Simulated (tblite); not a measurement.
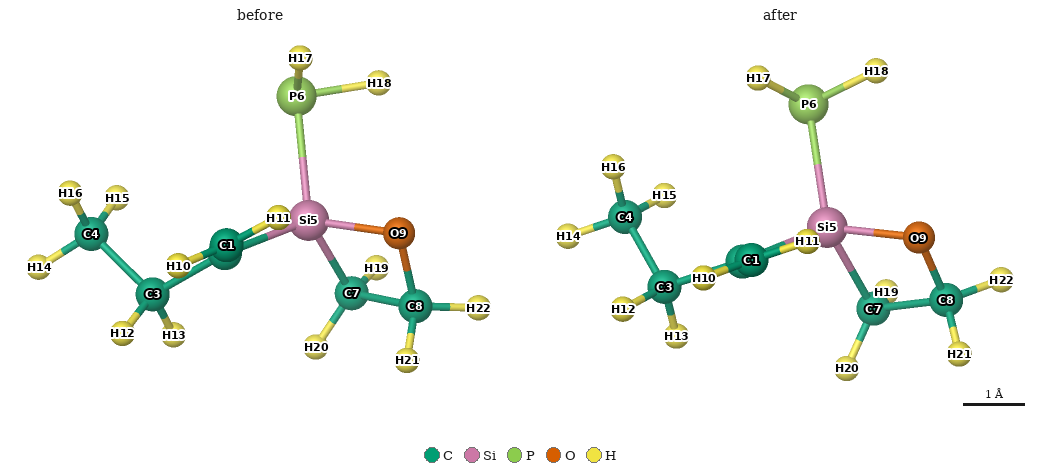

The structure of C6H13OPSi before (left) and after (right) a relaxation, at one scale.

A ball-and-stick model, seen at a tilt.

Level of theory: GFN2-xTB geometry optimisation, gas phase (tblite). 

Describe what moved and what it gained.

Answer. The atom that moves furthest after the best rigid fit is an H atom (1.17 Å). Largest moves by element: H 1.17 Å, C 0.38 Å, P 0.29 Å, Si 0.12 Å, O 0.07 Å. Near-neighbour distances that change, for instance: C–Si 1.829 → 1.915 Å, P–Si 2.176 → 2.257 Å, C–Si 1.847 → 1.896 Å, C–C 1.535 → 1.502 Å. Among the angles between lasting bonds that change: Si–P–H 97.9° → 93.9°, C–C–O 97.7° → 101.2°, Si–O–C 93.3° → 96.3°. Among other motions, torsion angles change about P–Si by about 40°. The energy falls by 44.3 kJ/mol in 116 geometry steps.

Time and hardware: the GFN2-xTB geometry optimisation behind this (22 atoms in its input) took 2.2 s on one thread of Intel Xeon Platinum 8259CL, with a peak memory of 0.18 GiB. The host was shared with other jobs, which can slow a run.
